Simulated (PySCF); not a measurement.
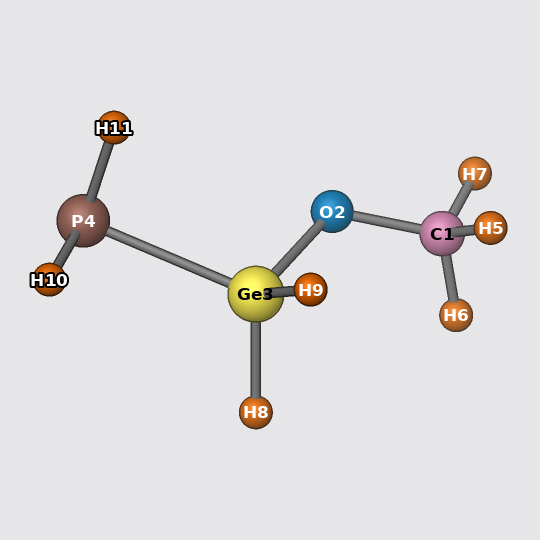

Computed geometry: PBE0-D3(BJ)/def2-SVP optimisation. No frequency run is at hand to confirm it as a minimum. Level of theory: delta-SCF UKS SCAN, pcX-2 on the ionised atom, pcseg-1 elsewhere, spin-free X2C (PySCF 2.14.0).

Give the core-electron binding energies (to vacuum; p and d levels without spin–orbit splitting) of C1 1s, O2 1s, P4 1s, P4 2p.

```json
{"atom": "C1", "level": "1s", "binding energy (eV)": "292.1"}
{"atom": "O2", "level": "1s", "binding energy (eV)": "537.5"}
{"atom": "P4", "level": "1s", "binding energy (eV)": "2150.0"}
{"atom": "P4", "level": "2p", "binding energy (eV)": "136.8"}
```

Cost: the PySCF run behind this (11 atoms in its input) needed 22 s (wall time) on one thread (processor not recorded).
